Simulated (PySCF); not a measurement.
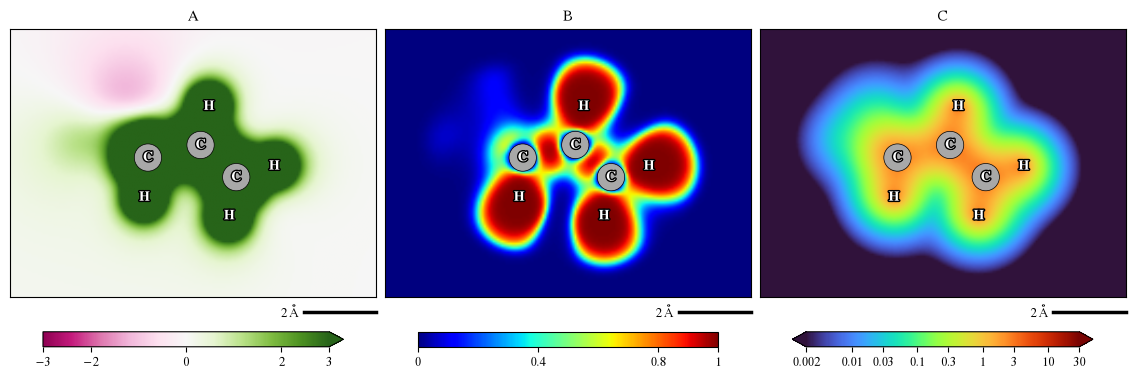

C$_{3}$H$_{7}$N: 3 fields on the plane of atoms C2, C1 and H6, with unlabelled colour scales. Grey discs cover the atomic cores.

Geometry: PBE0-D3(BJ)/def2-TZVP.

Computed with PBE0/pcSseg-2, SCF density, gas phase, non-relativistic (PySCF).

Match the panels to the quantities (electron density, electron localisation function and electrostatic potential).

Panel A: electrostatic potential (strongly positive close to the atoms, with negative regions outside electron-rich atoms). Panel B: electron localisation function. Panel C: electron density. From the grid: C–C (1.33 Å): ρ at the midpoint is about 2.4 e/Å³; the ELF peaks at about 0.90 between the atoms; a multiple bond. C–C (1.49 Å): ρ is about 1.8 e/Å³ halfway; the ELF peaks at about 0.95 between the atoms (localised, covalent bonding).

Timing: the PBE0/pcSseg-2 NMR shielding run behind this (11 atoms in its input) took 41 s (wall time) on one thread of Arm Neoverse N1, with a peak memory of 0.79 GiB. The host was shared with other jobs, which can slow a run.
